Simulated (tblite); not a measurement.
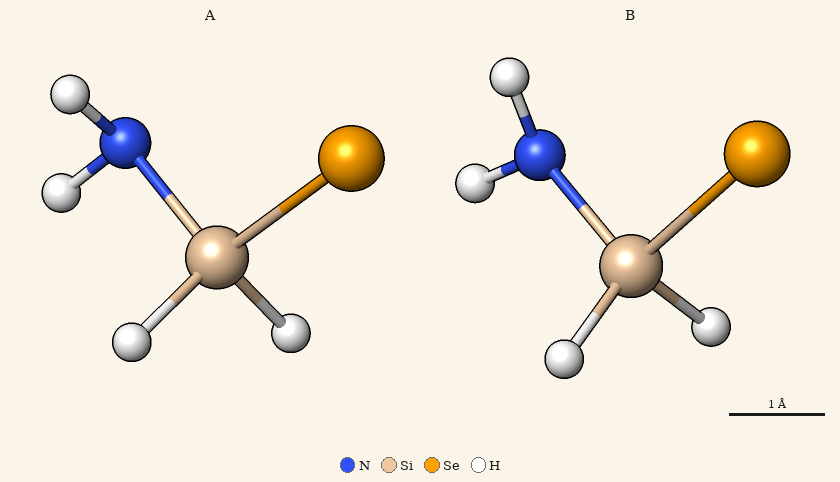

Two geometries of SiNH₄Se (multiplicity 2), drawn at one scale. One is the start of a relaxation, the other its converged end. The picture is a ball-and-stick view, seen from a free direction.

These are results of GFN2-xTB geometry optimisation, gas phase (tblite), not measurements. 

> Which one is relaxed?

Structure B is the relaxed one. An H atom moves most after the best rigid fit: 0.30 Å. Largest moves by element: H 0.30 Å, N 0.16 Å, Se 0.16 Å, Si 0.11 Å. Near-neighbour distances that change, for instance: N–Si 1.772 → 1.714 Å, H–N 1.046 → 1.007 Å, H–Si 1.469 → 1.456 Å, Se–Si 2.285 → 2.280 Å. Among the angles between lasting bonds that change: Si–N–H 107.1° → 119.8°, Si–N–H 107.7° → 120.2°, N–Si–H 109.5° → 116.9°. The energy falls by 0.215 eV in 50 geometry steps.

Timing: the GFN2-xTB geometry optimisation behind this (7 atoms in its input) needed 0.19 s (wall time) on one thread of Arm Neoverse V1, with a peak memory of 0.18 GiB. The host was shared, so the time is rough.
